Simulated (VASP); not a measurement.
# A VASP study of La3In (r2SCAN): structure first, properties next, part 2 of 5

What structure and properties does r2SCAN give La3In, and how near are they to the measured ones? The start is a cell from a database of measured crystal structures.

VASP 6.6.1; r2SCAN; plane waves and PAW (La, In_d).

Still holding for the runs below: The k-mesh is coarse for a metal.

So far. Step 2 (Relaxing cell and atoms (r2SCAN)): It ends with forces that vanish by symmetry and a pressure of 0.04 GPa. The volume lies -0.6 % from that of the database's start, which holds the thermal and zero-point expansion of its experiment.

## 3. Single point with fields (r2SCAN)

The relaxed cell gets a fresh self-consistent run, on a basis set for its own volume, to fix the density and to check the remaining stress.

File INCAR:

```
SYSTEM = La3In
PREC = Accurate
ENCUT = 400
EDIFF = 1E-06
NELM = 100
ISMEAR = 1
SIGMA = 0.2
LREAL = .FALSE.
ALGO = Normal
METAGGA = R2SCAN
LASPH = .TRUE.
NBANDS = 29
LORBIT = 11
LWAVE = .FALSE.
LCHARG = .TRUE.
ISIF = 2
LELF = .TRUE.
LVHAR = .TRUE.
```

File POSCAR:

```
La3In
1.0
    5.0743686854      0.0000000000      0.0000000000
    0.0000000000      5.0743686854      0.0000000000
    0.0000000000      0.0000000000      5.0743686854
La In
3 1
Direct
    0.0000000000      0.5000000000      0.5000000000
    0.5000000000      0.0000000000      0.5000000000
    0.5000000000      0.5000000000      0.0000000000
    0.0000000000      0.0000000000      0.0000000000
```

File KPOINTS:

```
Automatic mesh
0
Gamma
5 5 5
0 0 0
```

PAW data sets: La and In_d (PBE family, release 64).

The run is started by

```bash
$ mpirun -np 4 vasp_std
```

Output:

```text
[banner, memory and clock lines left out]
running    4 mpi-ranks, on    1 nodes
 distrk:  each k-point on    4 cores,    1 groups
 distr:  one band on    1 cores,    4 groups

 POSCAR found type information on POSCAR LaIn
 POSCAR found :  2 types and       4 ions
 [... a notice as in an earlier step ...]

 LDA part: xc-table for (None), standard interpolation
|                                                                             |
|           W    W    AA    RRRRR   N    N  II  N    N   GGGG   !!!           |
|           W    W   A  A   R    R  NN   N  II  NN   N  G    G  !!!           |
|           W    W  A    A  R    R  N N  N  II  N N  N  G       !!!           |
|           W WW W  AAAAAA  RRRRR   N  N N  II  N  N N  G  GGG   !            |
|           WW  WW  A    A  R   R   N   NN  II  N   NN  G    G                |
|           W    W  A    A  R    R  N    N  II  N    N   GGGG   !!!           |
|                                                                             |
|     The number of bands has been changed from the values supplied in        |
|     The orbitals not found in the WAVECAR file will be initialized with     |
|     random numbers, which is usually adequate. For correlated               |
|     calculations, however, you should redo the groundstate calculation.     |
|     I found NBANDS = 29. Now, NBANDS = 32.                                  |
|                                                                             |

 POSCAR, INCAR and KPOINTS ok, starting setup
 FFT: planning ... GRIDC
 FFT: planning ... GRID_SOFT
 FFT: planning ... GRID
 WAVECAR not read
 entering main loop
       N       E                     dE             d eps       ncg     rms          rms(c)
DAV:   1     0.454063168897E+03    0.45406E+03   -0.14302E+04   640   0.172E+03
DAV:   2    -0.255603226044E+02   -0.47962E+03   -0.46715E+03   992   0.415E+02
DAV:   3    -0.114441001805E+03   -0.88881E+02   -0.87645E+02   928   0.244E+02
DAV:   4    -0.124421356177E+03   -0.99804E+01   -0.94918E+01  1248   0.771E+01
DAV:   5    -0.125932196386E+03   -0.15108E+01   -0.14942E+01  1256   0.282E+01    0.762E+00
DAV:   6    -0.113288598399E+03    0.12644E+02   -0.57964E+00  1064   0.223E+01    0.348E+00
DAV:   7    -0.113337998691E+03   -0.49400E-01   -0.57606E-01  1248   0.629E+00    0.190E+00
DAV:   8    -0.113356744140E+03   -0.18745E-01   -0.99609E-02  1200   0.244E+00    0.330E-01
DAV:   9    -0.113358597228E+03   -0.18531E-02   -0.17582E-02  1184   0.116E+00    0.161E-01
DAV:  10    -0.113359206330E+03   -0.60910E-03   -0.29720E-03  1272   0.458E-01    0.641E-02
DAV:  11    -0.113359257687E+03   -0.51357E-04   -0.38002E-04  1208   0.173E-01    0.271E-02
DAV:  12    -0.113359269698E+03   -0.12011E-04   -0.87469E-05  1280   0.754E-02    0.106E-02
DAV:  13    -0.113359268145E+03    0.15532E-05   -0.12328E-05  1088   0.307E-02    0.432E-03
DAV:  14    -0.113359267276E+03    0.86916E-06   -0.21803E-06   760   0.159E-02
   1 F= -.11335927E+03 E0= -.11335782E+03  d E =-.435481E-02
```

Run time: 17 s. Hardware: 4 MPI ranks of Intel Xeon 6975P-C (Granite Rapids), shared host; peak memory 0.61 GiB.

OUTCAR, selected parts (step 3):

```text
  LATTYP: Found a simple cubic cell.
 ALAT       =     5.0743686854

The static configuration has the point symmetry O_h .

 Found     10 irreducible k-points:

   k-points           NKPTS =     10   k-points in BZ     NKDIM =     10   number of bands    NBANDS=     32

   ENCUT  =  400.0 eV  29.40 Ry    5.42 a.u.   8.28  8.28  8.28*2*pi/ulx,y,z

   NELECT =      46.0000    total number of electrons

 E-fermi :   8.3027

 k-point     1 :       0.0000    0.0000    0.0000
  band No.  band energies     occupation
    ...
     20       7.3855      2.00000
     21       7.3855      2.00000
     22       7.3855      2.00000
     23       7.4319      2.00000
     24       7.4319      2.00000
     25       9.0933     -0.00000
     26       9.0933     -0.00000
     27       9.0933     -0.00000
     28       9.9733     -0.00000
     29      10.4004     -0.00000
    ...

 k-point     2 :       0.2000    0.0000    0.0000
  band No.  band energies     occupation
    ...
     20       6.9435      2.00000
     21       7.4546      2.00000
     22       7.4546      2.00000
     23       7.4849      2.00000
     24       7.8172      2.00318
     25       9.0330     -0.00000
     26       9.0330     -0.00000
     27       9.0548     -0.00000
     28       9.8066     -0.00000
     29      10.2408     -0.00000
    ...

  Total        0.0311071      0.0311071      0.0311071     -0.0000000     -0.0000000      0.0000000
  in kB        0.3814377      0.3814377      0.3814377     -0.0000000     -0.0000000      0.0000000
  external PRESSURE =       0.3814377 kB  Pullay stress =       0.0000000 kB

  energy-cutoff  :      400.00
  volume of cell :      130.66
      direct lattice vectors                 reciprocal lattice vectors
     5.074368685  0.000000000  0.000000000     0.197068850  0.000000000  0.000000000
     0.000000000  5.074368685  0.000000000     0.000000000  0.197068850  0.000000000
     0.000000000  0.000000000  5.074368685     0.000000000  0.000000000  0.197068850

 POSITION                                       TOTAL-FORCE (eV/Angst)
 -----------------------------------------------------------------------------------
      0.00000      2.53718      2.53718         0.000000      0.000000      0.000000
      2.53718      0.00000      2.53718         0.000000      0.000000      0.000000
      2.53718      2.53718      0.00000         0.000000      0.000000      0.000000
      0.00000      0.00000      0.00000         0.000000      0.000000      0.000000
 -----------------------------------------------------------------------------------
    total drift:                               -0.000000      0.000000      0.000000

  FREE ENERGIE OF THE ION-ELECTRON SYSTEM (eV)
  ---------------------------------------------------
  free  energy   TOTEN  =      -113.3592672760 eV

  energy  without entropy=     -113.3549124676  energy(sigma->0) =     -113.35781567

[... 4 parts as in an earlier step ...]

[... 6 further parts left out ...]
```

Numbers from this step:

```yaml
electronic_cycles: 14
bands: 32
free_energy_toten: -113.3593 eV
energy_at_zero_smearing: -113.3578 eV
pressure: 0.03814 GPa
```

Valence electrons inside each PAW sphere by angular momentum. Sphere charges, by row:

| atom | s (e) | p (e) | d (e) | f (e) | tot (e) |
| --- | --- | --- | --- | --- | --- |
| La1 | 2.024 | 5.592 | 0.897 | 0.084 | 8.597 |
| La2 | 2.024 | 5.592 | 0.897 | 0.084 | 8.597 |
| La3 | 2.024 | 5.592 | 0.897 | 0.084 | 8.597 |
| In4 | 0.884 | 0.808 | 9.805 | 0 | 11.5 |

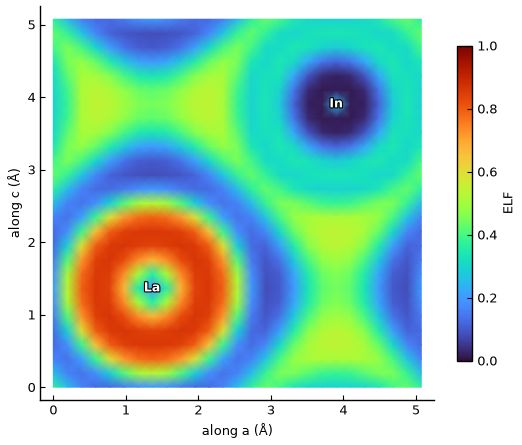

ELF in the ac plane at fractional y = 0.000, with atoms of La and In within 0.2 Å of it. It is the smooth field of the valence electrons, not physical close to the nuclei. The map starts off the cell's origin, so that atoms lie inside it.

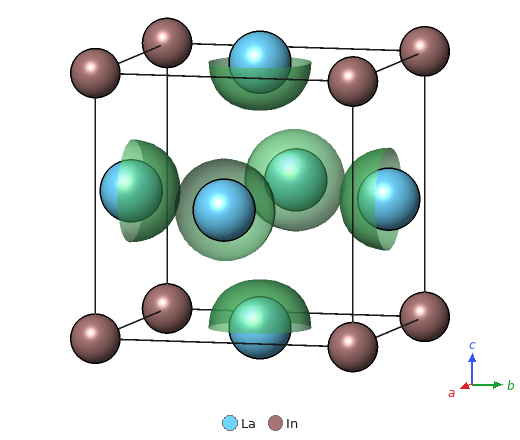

Surface of ELF = 0.79.

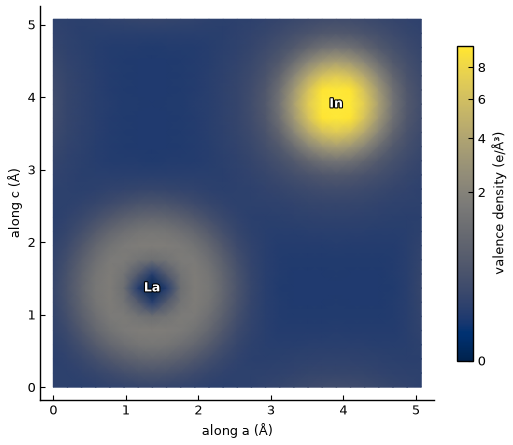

Valence density in the ac plane at fractional y = 0.000, with atoms of La and In within 0.2 Å of it. It is the smooth field of the valence electrons, not physical close to the nuclei. The map starts off the cell's origin, so that atoms lie inside it. The colour scale is stretched toward low values.

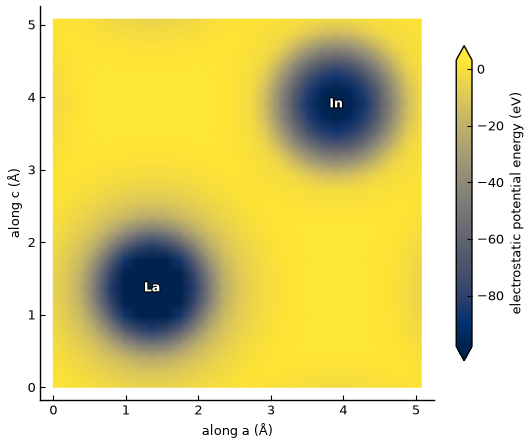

Electrostatic potential energy in the ac plane at fractional y = 0.000, with atoms of La and In within 0.2 Å of it. With pseudopotentials it is smooth inside the atoms' cores, unlike the true potential. The map starts off the cell's origin, so that atoms lie inside it.

In this run the pressure is 0.04 GPa, small enough to go on.

## 4. Bands along the symmetry lines (r2SCAN)

The mesh alone shows little of the dispersion and can miss band extrema, so KPOINTS_OPT adds a path through the symmetry points after the self-consistent cycle.

File INCAR:

```
SYSTEM = La3In
PREC = Accurate
ENCUT = 400
EDIFF = 1E-06
NELM = 100
ISMEAR = 1
SIGMA = 0.2
LREAL = .FALSE.
ALGO = Normal
METAGGA = R2SCAN
LASPH = .TRUE.
NBANDS = 37
LORBIT = 11
LWAVE = .FALSE.
LCHARG = .FALSE.
KPAR = 4
```

POSCAR is that of step 3.

KPOINTS is that of step 3.

File KPOINTS_OPT:

```
Line mode
16
Line-mode
Reciprocal
  0.00000000   0.00000000   0.00000000 GAMMA
  0.00000000   0.50000000   0.00000000 X

  0.00000000   0.50000000   0.00000000 X
  0.50000000   0.50000000   0.00000000 M

  0.50000000   0.50000000   0.00000000 M
  0.00000000   0.00000000   0.00000000 GAMMA

  0.00000000   0.00000000   0.00000000 GAMMA
  0.50000000   0.50000000   0.50000000 R

  0.50000000   0.50000000   0.50000000 R
  0.00000000   0.50000000   0.00000000 X

  0.50000000   0.50000000   0.00000000 M
  0.50000000   0.50000000   0.50000000 R
```

The run is started by

```bash
$ mpirun -np 4 vasp_std
```

Output:

```text
[banner, memory and clock lines left out]
running    4 mpi-ranks, on    1 nodes
 distrk:  each k-point on    1 cores,    4 groups
 distr:  one band on    1 cores,    1 groups

 POSCAR found type information on POSCAR LaIn
 POSCAR found :  2 types and       4 ions
 [... a notice as in an earlier step ...]

 LDA part: xc-table for (None), standard interpolation
 POSCAR, INCAR and KPOINTS ok, starting setup
 FFT: planning ... GRIDC
 FFT: planning ... GRID_SOFT
 FFT: planning ... GRID
 WAVECAR not read
 entering main loop
       N       E                     dE             d eps       ncg     rms          rms(c)
DAV:   1     0.456628223661E+03    0.45663E+03   -0.13817E+04   740   0.147E+03
DAV:   2    -0.229794923606E+02   -0.47961E+03   -0.45896E+03  1052   0.362E+02
DAV:   3    -0.114443601851E+03   -0.91464E+02   -0.88718E+02  1036   0.197E+02
DAV:   4    -0.124580589606E+03   -0.10137E+02   -0.95953E+01  1365   0.580E+01
DAV:   5    -0.125963711245E+03   -0.13831E+01   -0.13713E+01  1480   0.231E+01    0.765E+00
DAV:   6    -0.113287517259E+03    0.12676E+02   -0.55521E+00  1248   0.184E+01    0.349E+00
DAV:   7    -0.113337879194E+03   -0.50362E-01   -0.56939E-01  1472   0.586E+00    0.187E+00
DAV:   8    -0.113356614003E+03   -0.18735E-01   -0.97864E-02  1392   0.211E+00    0.335E-01
DAV:   9    -0.113358501429E+03   -0.18874E-02   -0.18922E-02  1376   0.112E+00    0.158E-01
DAV:  10    -0.113359185903E+03   -0.68447E-03   -0.35009E-03  1472   0.438E-01    0.671E-02
DAV:  11    -0.113359252166E+03   -0.66264E-04   -0.51657E-04  1440   0.178E-01    0.254E-02
DAV:  12    -0.113359268407E+03   -0.16241E-04   -0.11817E-04  1464   0.758E-02    0.138E-02
DAV:  13    -0.113359268314E+03    0.93282E-07   -0.22123E-05  1408   0.331E-02    0.496E-03
DAV:  14    -0.113359267301E+03    0.10129E-05   -0.41448E-06   992   0.172E-02    0.194E-03
DAV:  15    -0.113359266696E+03    0.60527E-06   -0.10908E-06   856   0.101E-02
   1 F= -.11335927E+03 E0= -.11335782E+03  d E =-.435393E-02
 Start KPOINTS_OPT (optional k-point list driver)
k-point batch [1-10\96]
       N       E                     dE             ncg
DAV:   1     0.305804309135E+04    0.11788E+04      740
DAV:   2    -0.193272148425E+04   -0.49908E+04     1052
DAV:   3    -0.289206686234E+04   -0.95935E+03     1100
DAV:   4    -0.297912561338E+04   -0.87059E+02     1332
DAV:   5    -0.298957675329E+04   -0.10451E+02     1448
DAV:   6    -0.299137547776E+04   -0.17987E+01     1448
DAV:   7    -0.299176048023E+04   -0.38500E+00     1456
DAV:   8    -0.299184946699E+04   -0.88987E-01     1456
DAV:   9    -0.299187192630E+04   -0.22459E-01     1456
DAV:  10    -0.299187745699E+04   -0.55307E-02     1456
DAV:  11    -0.299187880531E+04   -0.13483E-02     1432
DAV:  12    -0.299187910608E+04   -0.30077E-03     1136
DAV:  13    -0.299187917299E+04   -0.66912E-04     1000
DAV:  14    -0.299187918718E+04   -0.14185E-04     1000
DAV:  15    -0.299187919016E+04   -0.29860E-05      992
DAV:  16    -0.299187919059E+04   -0.42268E-06      808
[...]
k-point batch [91-96\96]
       N       E                     dE             ncg
DAV:   1     0.630868551817E+04   -0.55739E+04      476
DAV:   2     0.347492230223E+04   -0.28338E+04      628
DAV:   3     0.291818033239E+04   -0.55674E+03      604
DAV:   4     0.285101511829E+04   -0.67165E+02      857
DAV:   5     0.284400511298E+04   -0.70100E+01      880
DAV:   6     0.284284409073E+04   -0.11610E+01      872
DAV:   7     0.284263039123E+04   -0.21370E+00      880
DAV:   8     0.284258473712E+04   -0.45654E-01      880
DAV:   9     0.284257498415E+04   -0.97530E-02      880
DAV:  10     0.284257291459E+04   -0.20696E-02      880
DAV:  11     0.284257247071E+04   -0.44387E-03      880
DAV:  12     0.284257238019E+04   -0.90527E-04      736
DAV:  13     0.284257236132E+04   -0.18862E-04      600
DAV:  14     0.284257235761E+04   -0.37143E-05      600
DAV:  15     0.284257235688E+04   -0.73066E-06      560
```

The job ended after 2.6 min (4 MPI ranks; peak memory 1 GiB).

OUTCAR, selected parts (step 4):

```text
The static configuration has the point symmetry O_h .

 Found     10 irreducible k-points:

   k-points           NKPTS =     10   k-points in BZ     NKDIM =     10   number of bands    NBANDS=     37

   NELECT =      46.0000    total number of electrons

 E-fermi :   8.3027

 k-point     1 :       0.0000    0.0000    0.0000
  band No.  band energies     occupation
    ...
     20       7.3856      2.00000
     21       7.3856      2.00000
     22       7.3856      2.00000
     23       7.4319      2.00000
     24       7.4319      2.00000
     25       9.0932     -0.00000
     26       9.0932     -0.00000
     27       9.0932     -0.00000
     28       9.9734     -0.00000
     29      10.4004     -0.00000
    ...

 k-point     2 :       0.2000    0.0000    0.0000
  band No.  band energies     occupation
    ...
     20       6.9435      2.00000
     21       7.4546      2.00000
     22       7.4546      2.00000
     23       7.4850      2.00000
     24       7.8172      2.00318
     25       9.0330     -0.00000
     26       9.0330     -0.00000
     27       9.0548     -0.00000
     28       9.8067     -0.00000
     29      10.2407     -0.00000
    ...

  Total        0.0327117      0.0327117      0.0327117      0.0000000      0.0000000      0.0000000
  in kB        0.4011133      0.4011133      0.4011133      0.0000000      0.0000000      0.0000000
  external PRESSURE =       0.4011133 kB  Pullay stress =       0.0000000 kB

  FREE ENERGIE OF THE ION-ELECTRON SYSTEM (eV)
  ---------------------------------------------------
  free  energy   TOTEN  =      -113.3592666960 eV

  energy  without entropy=     -113.3549127640  energy(sigma->0) =     -113.35781539

[... 9 parts as in an earlier step ...]

[... 5 further parts left out ...]
```

Spin-orbit coupling is off here; with elements this heavy it splits and shifts levels by tenths of an eV or more.

Numbers from this step:

```
electronic cycles : 15
bands             : 37
pressure          : 0.04011 GPa
```

The electronic bands at the labelled points (eV, zero at the Fermi level; # counts the bands kept):

| point | #3 | #4 | #5 | #6 | #7 | #8 | #9 | #10 |
| --- | --- | --- | --- | --- | --- | --- | --- | --- |
| Γ | -0.92 | -0.92 | -0.92 | -0.87 | -0.87 | 0.79 | 0.79 | 0.79 |
| X | -1.42 | -0.89 | -0.89 | -0.58 | 0.65 | 1.11 | 1.26 | 1.31 |
| M | -1.50 | -1.50 | 0.00 | 0.00 | 0.14 | 0.64 | 1.14 | 1.14 |
| Γ | -0.92 | -0.92 | -0.92 | -0.87 | -0.87 | 0.79 | 0.79 | 0.79 |
| R | -1.12 | -1.12 | 0.12 | 0.12 | 0.12 | 1.40 | 1.54 | 1.54 |
| X | -1.42 | -0.89 | -0.89 | -0.58 | 0.65 | 1.11 | 1.26 | 1.31 |
| jump to M | -1.50 | -1.50 | 0.00 | 0.00 | 0.14 | 0.64 | 1.14 | 1.14 |
| R | -1.12 | -1.12 | 0.12 | 0.12 | 0.12 | 1.40 | 1.54 | 1.54 |

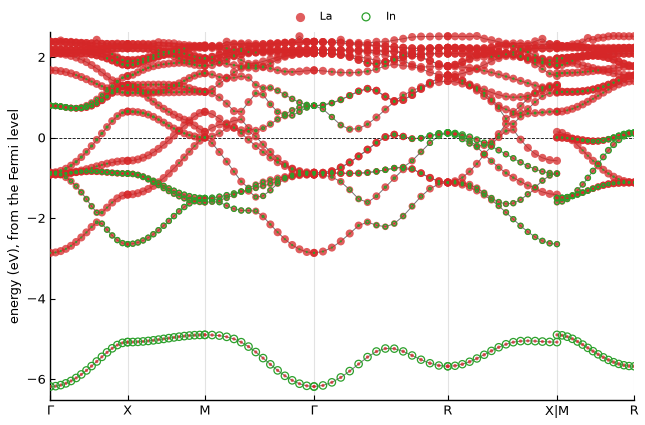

Electronic bands along the path; dots are coloured as in the legend, and their area grows with the weight.

There is no gap at this level.

(Continued in part 3 of 5.)

[Lines on the potential files, build, host, timing and source positions are cut from VASP's logs without a mark.]

[Logs are printed without paths, hosts, clocks, repeated set-up lines and the standing remarks that a program may print on its own settings, such as how far it seeks lower states.]

[Hosts, paths, dates, database ids (printed as entryN), source tags and the programs' standing remarks are cut or masked in the printed files.]

[A measured line is paired with the nearest computed mode of its activity, which favours agreement.]

[In band tables of VASP the shares of atoms and orbitals are scaled to a sum of 1 inside the atoms' spheres.]
